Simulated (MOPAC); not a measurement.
## SiClF: optimise+frequencies calculation (part 1 of 2)

- system: SiClF
- method: PM6-D3, closed shell, dispersion D3, COSMO solvent (MOPAC 23.2.5)

The geometry comes from this level: GFN2-xTB.

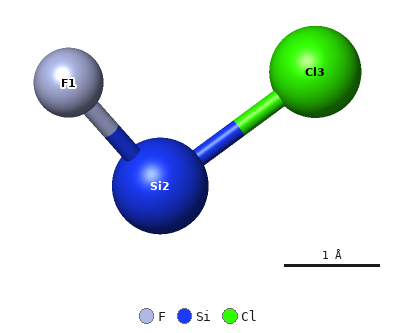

Fig. 1: The input geometry (ball-and-stick view, seen at a tilt; atoms are numbered from 1 in the order of the input). Bond lengths as drawn: Cl–Si 2.04 Å and F–Si 1.63 Å.

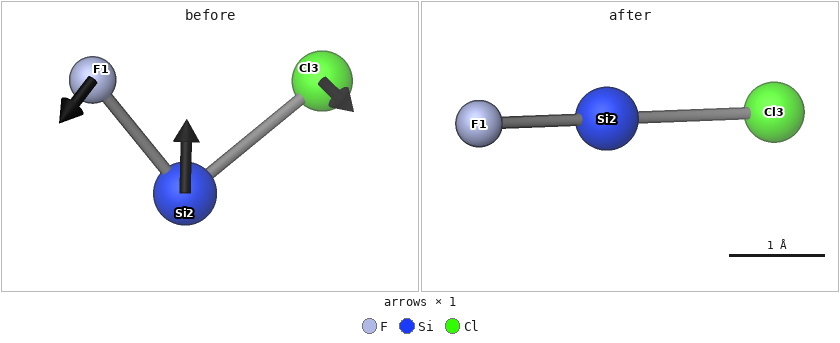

Fig. 2: Before (left) and after (right) the relaxation, at one scale (ball-and-stick view, seen at a tilt). The black arrows give the displacements, at true length. The atom that moves furthest after the best rigid fit is Si2 (0.79 Å). By element the largest moves are Si 0.79 Å, F 0.61 Å, Cl 0.50 Å. Among the contacts that change: F1–Si2 1.631 → 1.542 Å, Si2–Cl3 2.037 → 2.018 Å. Among the angles that change: F1–Si2–Cl3 97.3° → 180.0°. (Atoms are counted from 1 in the order of the input.)

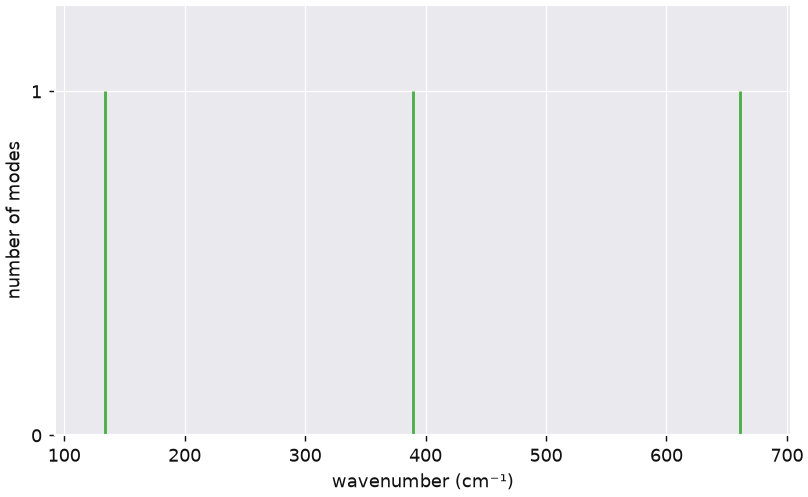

Fig. 3: Harmonic vibrational wavenumbers from the force constants; neighbouring modes closer than 3 cm⁻¹ are counted in one stick. 3 modes from 134 to 661 cm⁻¹, none imaginary.

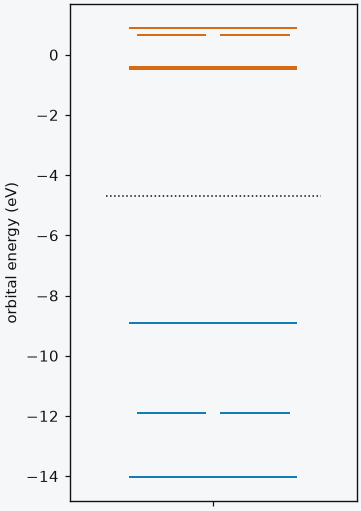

Fig. 4: Orbital energies near the frontier; the dotted line parts filled from empty levels, and levels within 0.02 eV of each other stand side by side. Highest filled −8.91 eV, lowest empty −0.48 eV, 8.43 eV apart.

These pictures come from the run below.

## The input (input.mop)
```
PM6-D3 CYCLES=30 NSPA=162 RSOLV=2.0 EPS=2 SCFCRT=1D-5 ++
NLLSQ GNORM=0.5 SINGLET AUX(PRECISION=6) T=10M THREADS=1
ClFSi

F     0.000000  0    0.000000  0    0.000000  0   0   0   0
Si    1.631378  1    0.000000  0    0.000000  0   1   0   0
Cl    2.037416  1   97.320860  1    0.000000  0   2   1   0

PM6-D3 EPS=2 OLDGEO NSPA=162 SCFCRT=1D-5 RSOLV=2.0 THERMO FORCE THREADS=1 AUX(PRECISION=6)
vibrations at the optimised geometry
```

Command:
```bash
mopac input.mop
```

## The program's output
```
MOPAC v23.2.5
PM6-D3 CALCULATION RESULTS

 *  PM6-D3     - CORRECT DISPERSION USING D3 METHOD
 *  SINGLET    - SPIN STATE DEFINED AS A SINGLET
 *  EPS=2      - USE COSMO IMPLICIT SOLVATION MODEL
 *  RSOLV=  2.000
 *  NSPA=  162
 *  NLLSQ      - GRADIENTS TO BE MINIMIZED USING NLLSQ.
 *  THREADS=1  - MULTI-THREADING NOT USED
 *  CYCLES=    - DO A MAXIMUM OF 30 STEPS
 *  GNORM      - EXIT WHEN GRADIENT NORM DROPS BELOW 0.500
 *  SCFCRT     - DEFAULT SCF CRITERION REPLACED BY   0.100E-04
 *  AUX        - OUTPUT AUXILIARY INFORMATION
PM6-D3 CYCLES=30 NSPA=162 RSOLV=2.0 EPS=2 SCFCRT=1D-5 NLLSQ GNORM=0.5 SINGLET AUX(PRECISION=6) T=10M THREADS=1
 ClFSi

  ATOM    CHEMICAL      BOND LENGTH      BOND ANGLE     TWIST ANGLE
 NUMBER    SYMBOL       (ANGSTROMS)      (DEGREES)       (DEGREES)
   (I)                     NA:I           NB:NA:I       NC:NB:NA:I       NA    NB    NC
     1       F          0.00000000       0.0000000       0.0000000        0     0     0
     2      Si          1.63137800  *    0.0000000       0.0000000        1     0     0
     3      Cl          2.03741600  *   97.3208600  *    0.0000000        2     1     0

          CARTESIAN COORDINATES

    NO.       ATOM           X           Y           Z

     1         F          0.0000      0.0000      0.0000
     2        Si          1.6314      0.0000      0.0000
     3        Cl          1.8910      2.0208      0.0000

           Empirical Formula: F Si Cl  =     3 atoms

      MOLECULAR POINT GROUP   :   Cs

 SINGLET STATE CALCULATION

      RHF CALCULATION, NO. OF DOUBLY OCCUPIED LEVELS = 9

      Transition state refinement using NLLSQ
  SCF CRITERION =    0.1000E-04
 CYCLE:     1 TIME:   0.039 TIME LEFT: 10.00M  GRAD.:    16.544 HEAT: -82.37210
 CYCLE:     2 TIME:   0.023 TIME LEFT: 10.00M  GRAD.:    15.381 HEAT: -82.77541
 CYCLE:     3 TIME:   0.023 TIME LEFT: 10.00M  GRAD.:    14.996 HEAT: -83.07698
 CYCLE:     4 TIME:   0.016 TIME LEFT: 10.00M  GRAD.:    14.970 HEAT: -83.07891
 CYCLE:     5 TIME:   0.023 TIME LEFT: 10.00M  GRAD.:    14.416 HEAT: -83.22433
 CYCLE:     6 TIME:   0.016 TIME LEFT: 10.00M  GRAD.:    14.152 HEAT: -83.45314
 CYCLE:     7 TIME:   0.039 TIME LEFT: 10.00M  GRAD.:    12.575 HEAT: -85.18049
 CYCLE:     8 TIME:   0.016 TIME LEFT: 10.00M  GRAD.:    12.393 HEAT: -85.19348
 CYCLE:     9 TIME:   0.047 TIME LEFT: 10.00M  GRAD.:    12.050 HEAT: -86.54661
 CYCLE:    10 TIME:   0.031 TIME LEFT: 10.00M  GRAD.:    11.421 HEAT: -88.21477
 CYCLE:    11 TIME:   0.047 TIME LEFT:  9.99M  GRAD.:    10.432 HEAT: -90.49836
 CYCLE:    12 TIME:   0.016 TIME LEFT:  9.99M  GRAD.:    10.393 HEAT: -90.50003
 CYCLE:    13 TIME:   0.031 TIME LEFT:  9.99M  GRAD.:     8.260 HEAT: -92.02444
 CYCLE:    14 TIME:   0.039 TIME LEFT:  9.99M  GRAD.:     6.129 HEAT: -93.11630
 CYCLE:    15 TIME:   0.031 TIME LEFT:  9.99M  GRAD.:     4.357 HEAT: -93.62714
 CYCLE:    16 TIME:   0.016 TIME LEFT:  9.99M  GRAD.:     4.122 HEAT: -93.62479
 CYCLE:    17 TIME:   0.055 TIME LEFT:  9.99M  GRAD.:     1.269 HEAT: -94.13887
 TEST ON SSQ SATISFIED, NUMBER OF FUNCTION CALLS =    97

 -------------------------------------------------------------------------------
 PM6-D3 CYCLES=30 NSPA=162 RSOLV=2.0 EPS=2 SCFCRT=1D-5 NLLSQ GNORM=0.5 SINGLET AUX(PRECISION=6) T=10M THREADS=1
 ClFSi

     GEOMETRY OPTIMIZED USING NLLSQ. GRADIENT NORM MINIMIZED
     SCF FIELD WAS ACHIEVED

                              PM6-D3 CALCULATION

          FINAL HEAT OF FORMATION =        -94.14741 KCAL/MOL =    -393.91277 KJ/MOL
          VAN DER WAALS AREA      =         98.50 SQUARE ANGSTROMS

          DIELECTRIC ENERGY       =         -0.04251 EV
          COSMO AREA              =         98.50 SQUARE ANGSTROMS
          COSMO VOLUME            =         86.11 CUBIC ANGSTROMS

          GRADIENT NORM           =          0.11721          =       0.06767 PER ATOM
          IONIZATION POTENTIAL    =          8.910987 EV
          HOMO LUMO ENERGIES (EV) =         -8.911 -0.477
          NO. OF FILLED LEVELS    =          9
          MOLECULAR WEIGHT        =         82.5369         POINT GROUP:  C*v

          MOLECULAR DIMENSIONS (Angstroms)

            Atom       Atom       Distance
           Cl     3    F     1     3.56045
           Si     2    F     1     0.00005
            F     1   Si     2     0.00000

          SCF CALCULATIONS        =         99

          WALL-CLOCK TIME         =      0.555 SECONDS
          COMPUTATION TIME        =      0.552 SECONDS

  ATOM    CHEMICAL      BOND LENGTH      BOND ANGLE     TWIST ANGLE
 NUMBER    SYMBOL       (ANGSTROMS)      (DEGREES)       (DEGREES)
   (I)                     NA:I           NB:NA:I       NC:NB:NA:I       NA    NB    NC
     1       F          0.00000000       0.0000000       0.0000000        0     0     0
     2      Si          1.54196140  *    0.0000000       0.0000000        1     0     0
     3      Cl          2.01848968  *  180.0031186  *    0.0000000        2     1     0

                             CARTESIAN COORDINATES

   1    F        0.000000000     0.000000000     0.000000000
   2   Si        1.541961399     0.000000000     0.000000000
   3   Cl        3.560451071    -0.000109864     0.000000000

           Empirical Formula: F Si Cl  =     3 atoms

      MOLECULAR POINT GROUP   :   C*v

                  EIGENVALUES
 -40.71003 -26.01444 -17.42376 -15.42649 -15.42408 -14.02913 -11.90787 -11.89155
  -8.91099  -0.47710  -0.40411   0.64055   0.64067   0.87304   1.84170   1.84366
   4.50134  89.29949  89.32957  89.32973  89.41425  89.41426

              NET ATOMIC CHARGES AND DIPOLE CONTRIBUTIONS

  ATOM NO.   TYPE          CHARGE      No. of ELECS.   s-Pop       p-Pop       d-Pop
    1          F          -0.267706        7.2677     1.92217     5.34553
    2         Si           0.443847        3.5562     1.87275     0.82746     0.85594
    3         Cl          -0.176141        7.1761     1.99189     5.18289     0.00136
 DIPOLE           X         Y         Z       TOTAL
 POINT-CHG.     0.275     0.000     0.000     0.275
 HYBRID        -0.062    -0.000     0.000     0.062
 SUM            0.213    -0.000     0.000     0.213

          ATOMIC ORBITAL ELECTRON POPULATIONS

     Atom    s        px        py        pz      x^2-y^2     xz        z^2       yz        xy
    1  F   1.92217   1.70398   1.82139   1.82016
    2 Si   1.87275   0.41440   0.20484   0.20822   0.40560   0.15512   0.14006   0.00000   0.15516
    3 Cl   1.99189   1.54802   1.81849   1.81638   0.00085   0.00012   0.00028   0.00000   0.00012

                              PM6-D3 CALCULATION RESULTS

 *  PM6-D3     - CORRECT DISPERSION USING D3 METHOD
 *  EPS=2      - USE COSMO IMPLICIT SOLVATION MODEL
 *  RSOLV=  2.000
 *  NSPA=  162
 *  OLDGEO     - PREVIOUS GEOMETRY TO BE USED
 *  FORCE      - FORCE CALCULATION SPECIFIED
 *  THREADS=1  - MULTI-THREADING NOT USED
 *  SCFCRT     - DEFAULT SCF CRITERION REPLACED BY   0.100E-04
 *  AUX        - OUTPUT AUXILIARY INFORMATION
 *  THERMO     - THERMODYNAMIC QUANTITIES TO BE CALCULATED
PM6-D3 EPS=2 OLDGEO NSPA=162 SCFCRT=1D-5 RSOLV=2.0 THERMO FORCE THREADS=1 AUX(PRECISION=6)
 vibrations at the optimised geometry

  ATOM    CHEMICAL      BOND LENGTH      BOND ANGLE     TWIST ANGLE
 NUMBER    SYMBOL       (ANGSTROMS)      (DEGREES)       (DEGREES)
   (I)                     NA:I           NB:NA:I       NC:NB:NA:I       NA    NB    NC
     1       F          0.00000000       0.0000000       0.0000000        0     0     0
     2      Si          1.54196140  *    0.0000000       0.0000000        1     0     0
     3      Cl          2.01848968  *  180.0031186  *    0.0000000        2     1     0

          CARTESIAN COORDINATES

    NO.       ATOM           X           Y           Z

     1         F          0.0000      0.0000      0.0000
     2        Si          1.5420      0.0000      0.0000
     3        Cl          3.5605     -0.0001      0.0000

           Empirical Formula: F Si Cl  =     3 atoms

      MOLECULAR POINT GROUP   :   C*v

      RHF CALCULATION, NO. OF DOUBLY OCCUPIED LEVELS = 9

  SCF CRITERION =    0.1000E-04

          HEAT OF FORMATION =     -94.147416 KCALS/MOLE

          CARTESIAN COORDINATE DERIVATIVES

   NUMBER  ATOM         X            Y            Z

     1       F      0.102992     0.007129     0.001220
     2      Si     -0.158776    -0.007936    -0.000956
     3      Cl      0.055784     0.000807    -0.000264

 DIPOLE           X         Y         Z       TOTAL
 POINT-CHG.     0.275    -0.000     0.000     0.275
 HYBRID        -0.062    -0.000     0.000     0.062
 SUM            0.213    -0.000     0.000     0.213

          GRADIENT NORM =   0.19760

          MOLECULAR WEIGHT =   82.54

          ROTATIONAL CONSTANTS IN CM(-1)

          A =    0.00000000   B =    0.10035912   C =    0.10035912

           PRINCIPAL MOMENTS OF INERTIA IN UNITS OF 10**(-40)*GRAM-CM**2

          A =        0.0000   B =      278.9258   C =      278.9258

          ORIENTATION OF MOLECULE IN FORCE CALCULATION

    NO.       ATOM         X         Y         Z

     1          F      -2.0541   -0.0000    0.0000
     2         Si      -0.5121   -0.0000    0.0000
     3         Cl       1.5064    0.0001    0.0000

    FIRST DERIVATIVES WILL BE USED IN THE CALCULATION OF SECOND DERIVATIVES

          ESTIMATED TIME TO COMPLETE CALCULATION =        0.28 SECONDS

    FOR POINT-GROUP C*v  THERE ARE  84 UNIQUE SYMMETRY FUNCTIONS.

 STEP:   1 TIME =     0.01 SECS, INTEGRAL =      0.01 TIME LEFT: 172799.98
 STEP:   2 TIME =     0.02 SECS, INTEGRAL =      0.02 TIME LEFT: 172799.96
 STEP:   3 TIME =     0.01 SECS, INTEGRAL =      0.03 TIME LEFT: 172799.95
 STEP:   4 TIME =     0.01 SECS, INTEGRAL =      0.04 TIME LEFT: 172799.95
 STEP:   5 TIME =     0.02 SECS, INTEGRAL =      0.05 TIME LEFT: 172799.93
 STEP:   6 TIME =     0.01 SECS, INTEGRAL =      0.06 TIME LEFT: 172799.92
 STEP:   7 TIME =     0.02 SECS, INTEGRAL =      0.08 TIME LEFT: 172799.91
 STEP:   8 TIME =     0.01 SECS, INTEGRAL =      0.09 TIME LEFT: 172799.90
 STEP:   9 TIME =     0.01 SECS, INTEGRAL =      0.09 TIME LEFT: 172799.89

(To convert to Hartree/Bohr^2, multiply by (10^(-21) x N x a0^2)/(4.184 x 627.51) =  0.0642)

           FORCE MATRIX IN MILLIDYNES/ANGSTROM

                  F  1      Si  2      Cl  3
 ------------------------------------------
     F    1   2.435534
    Si    2   2.349746   4.433062
    Cl    3   0.098698   2.084027   2.170264

          HEAT OF FORMATION =     -94.147416 KCALS/MOLE

          ZERO POINT ENERGY       1.885 KCAL/MOL

           NORMAL COORDINATE ANALYSIS (Total motion = 1 Angstrom)

   Root No.       1         2         3         4

                 1 Pi      1 Pi      1 Sig     2 Sig

                 134.2     134.2     389.2     661.2
```
